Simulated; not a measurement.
# C9H8BiF3NO2 (charge +1): what the fields show

Input file:

```
crystal:
  periodic: [false, false, false]
  atoms:
    - symbol: C
      position_ang: [3.874520, -0.230891, 0.615952]
    - symbol: C
      position_ang: [2.919060, -0.764027, -0.285759]
    - symbol: C
      position_ang: [2.323535, 0.384629, -0.927244]
    - symbol: C
      position_ang: [2.999889, 1.520575, -0.337056]
    - symbol: C
      position_ang: [-1.820307, 1.165622, 0.245354]
    - symbol: C
      position_ang: [-2.824819, 2.227638, -0.046442]
    - symbol: C
      position_ang: [-2.144020, -0.190597, -0.017886]
    - symbol: C
      position_ang: [-1.327266, -1.271146, 0.268051]
    - symbol: C
      position_ang: [-1.803600, -2.700151, -0.039216]
    - symbol: Bi
      position_ang: [1.186585, 0.433626, 1.236130]
    - symbol: F
      position_ang: [-1.810791, -3.415606, 1.082520]
    - symbol: F
      position_ang: [-3.024272, -2.711427, -0.570864]
    - symbol: F
      position_ang: [-0.951620, -3.259301, -0.902647]
    - symbol: "N"
      position_ang: [3.900844, 1.128509, 0.590017]
    - symbol: O
      position_ang: [-0.700026, 1.557171, 0.733132]
    - symbol: O
      position_ang: [-0.146278, -1.275679, 0.784650]
    - symbol: H
      position_ang: [4.534245, -0.790965, 1.283984]
    - symbol: H
      position_ang: [2.706976, -1.814049, -0.497757]
    - symbol: H
      position_ang: [1.650568, 0.385573, -1.789062]
    - symbol: H
      position_ang: [2.862336, 2.575393, -0.593390]
    - symbol: H
      position_ang: [-2.430603, 3.218255, 0.208546]
    - symbol: H
      position_ang: [-3.103748, 2.196126, -1.112733]
    - symbol: H
      position_ang: [-3.748904, 2.033710, 0.522802]
    - symbol: H
      position_ang: [-3.122303, -0.402978, -0.451078]
basis:
  gaussian:
    orbitals: def2-SVP
total_charge: 1
hamiltonian:
  xc: {name: PBE0}
output: {forces: true, orbitals: {seedname: orbitals}}
```

Command:

```sh
dft run input.yaml --threads 8 --pin off --max-ram 13920MiB --events-out events.jsonl --progress --plain --runs-dir runs
```

Geometry: r2SCAN-D4/def2-SVP; core potentials replace the inner electrons of Bi.

Computed with isolated molecule in a Gaussian basis; Kohn-Sham density functional theory, functional PBE0.

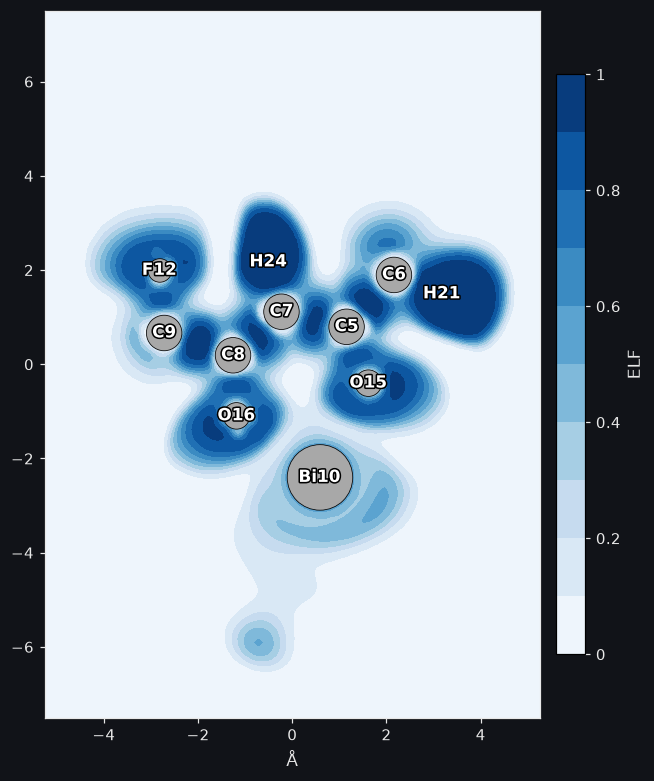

Figure 1. ELF on the plane of atoms C5, C6 and H21. Grey discs cover the atomic cores.

Question: What do the fields say about this system?

Answer: The section cuts through C, Bi, F, O and H sites.
C–O (1.28 Å): the ELF peaks at about 0.85 between the atoms: a short, strongly polar bond.
C–F (1.33 Å): the ELF peaks at about 0.85 between the atoms, as expected for a shared but strongly polarised pair.
C–C (1.38 Å): the ELF peaks at about 0.95 between the atoms: a covalent bond.
Bi–O (2.21 Å): the ELF peaks at about 0.85 in the valence shell of O, 0.6 Å from its nucleus, and drops to about 0.15 between the two atoms.
C–H (1.09 Å): the ELF climbs to about 1 towards the hydrogen, as it does in any bond to H; a covalent bond by its length.
The ELF also peaks beside O16, O15 and F12, away from the bonds: lone-pair regions.

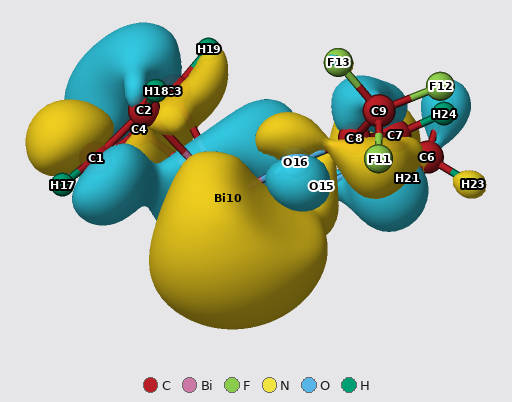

Figure 2. One frontier orbital at ±0.05 Å⁻³ᐟ² (yellow and cyan are the two phases), seen from one side.

Question: Which orbital is it: HOMO or LUMO?

Answer: The LUMO, at −6.45 eV. By Hirshfeld shares it lies mainly on Bi10 (about 50 %), C4 (about 10 %) and C3 (about 5 %).

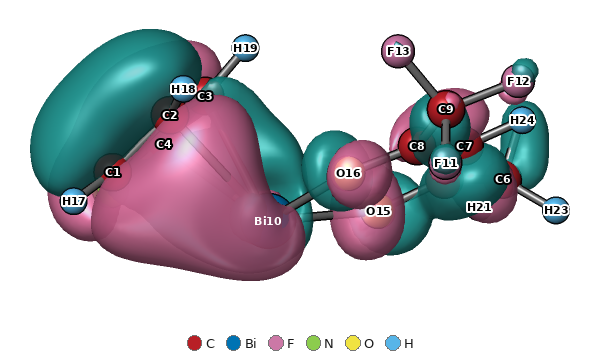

Figure 3. The HOMO−1 at ±0.06 Å⁻³ᐟ² (teal and pink are the two phases), seen from one side.

Question: Describe this orbital and give its energy.

Answer: Its weight (Hirshfeld) is mainly on C2 (about 20 %), C4 (about 15 %), C1 (about 15 %), Bi10 (about 15 %), O15 (about 5 %) and N14 (about 5 %). Its energy is −11.98 eV.

The run behind this (24 atoms in its input) needed 6 s (wall time) on 8 threads of Intel Xeon 6975P-C (Granite Rapids). The host was shared, and the program was a development build.
